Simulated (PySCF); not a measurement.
# C3H3O (SMILES O=C1[CH]C1) at UPBE0/cc-pVDZ

What is the vertical ionisation energy of C3H3O at UPBE0/cc-pVDZ? The job is set up through a Python script.

The results are computed with PySCF 2.14.0.

**1. The system as given**

The species is C3H3O (7 atoms), meant as a doublet with charge 0. As SMILES, `O=C1[CH]C1`. The coordinates come from a GFN2-xTB relaxation.

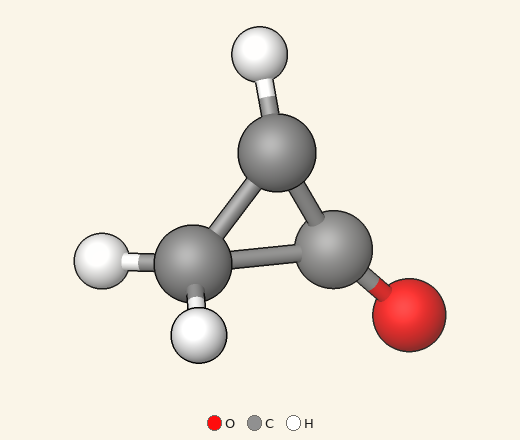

Viewed from a chosen angle; oxygen red, carbon grey, hydrogen white.

**2. A single-point energy at UPBE0/cc-pVDZ**

Contents of geometry.xyz:

```xyz
7
C3H3O
O     -1.162790    -1.651160     0.499680
C     -0.314330    -0.863700     0.230610
C      0.877080    -0.265310     0.045310
C     -0.197300     0.726570    -0.057930
H      1.747120    -0.440160    -0.547070
H     -0.569260     1.241580     0.817650
H     -0.380510     1.252180    -0.988240
```

Contents of input.py:

```python
from pyscf import gto, dft

system = gto.M(
    atom='geometry.xyz',
    basis='cc-pvdz',
    max_memory=1860,
    charge=0,
    spin=1,
    verbose=3,
)

calc0 = dft.UKS(system)
calc0.xc = 'pbe0'
calc0.conv_tol = 1e-10
calc0.grids.level = 4
calc0.kernel()
if not calc0.converged:
    calc0 = calc0.newton().run(calc0.mo_coeff, calc0.mo_occ)

energy = calc0.e_tot
print('Final energy', energy)
```

On the command line:

```
$ OMP_NUM_THREADS=1 python input.py
```

The program printed:

```text
converged SCF energy = -191.011548241719  <S^2> = 0.76218842  2S+1 = 2.0121515
Final energy -191.01154824171903
```

It took 17 s on 1 thread of Arm Neoverse V2, shared host; peak memory 0.36 GiB.

**3. The singlet cation**

Contents of start.xyz:

```xyz
7

O     -1.162790    -1.651160     0.499680
C     -0.314330    -0.863700     0.230610
C      0.877080    -0.265310     0.045310
C     -0.197300     0.726570    -0.057930
H      1.747120    -0.440160    -0.547070
H     -0.569260     1.241580     0.817650
H     -0.380510     1.252180    -0.988240
```

Contents of input.py:

```python
from pyscf import gto, dft

mol = gto.M(
    atom='start.xyz',
    max_memory=1860,
    verbose=3,
    charge=1,
    basis='cc-pvdz',
    spin=0,
)

myscf = dft.RKS(mol, xc='pbe0')
myscf.grids.level = 4
myscf.conv_tol = 1e-10
myscf.kernel()
if not myscf.converged:
    myscf = myscf.newton().run(myscf.mo_coeff, myscf.mo_occ)

e_final = myscf.e_tot
print('E = %.10f Eh' % e_final)
```

On the command line:

```
$ OMP_NUM_THREADS=1 python input.py
```

The program printed:

```text
converged SCF energy = -190.683640176181
E = -190.6836401762 Eh
```

It took 8.1 s on 1 thread of Arm Neoverse V2, shared host; peak memory 0.35 GiB.

**4. Outcome**

Level: UPBE0/cc-pVDZ.

| quantity | value |
| --- | --- |
| doublet C3H3O: total energy | -191.01155 Eh |
| doublet C3H3O: dipole moment | 2.33 D |
| doublet C3H3O: HOMO energy (highest over α and β) | -6.40 eV |
| doublet C3H3O: LUMO energy (lowest over α and β) | -3.14 eV |
| doublet C3H3O: ⟨S²⟩ | 0.762 |
| singlet cation: total energy | -190.68364 Eh |
| singlet cation: HOMO energy | -15.08 eV |
| singlet cation: LUMO energy | -11.44 eV |
| singlet cation: HOMO–LUMO gap | 3.64 eV |
| vertical ionisation energy (to the singlet cation) | 8.923 eV |

In words: Removing an electron at fixed nuclei costs 8.92 eV (206 kcal/mol). Only the singlet of the ionised species was computed; a triplet could lie lower. Mulliken charges (singlet cation) run from +0.05 on C4 to +0.22 on H6; they depend strongly on the basis.
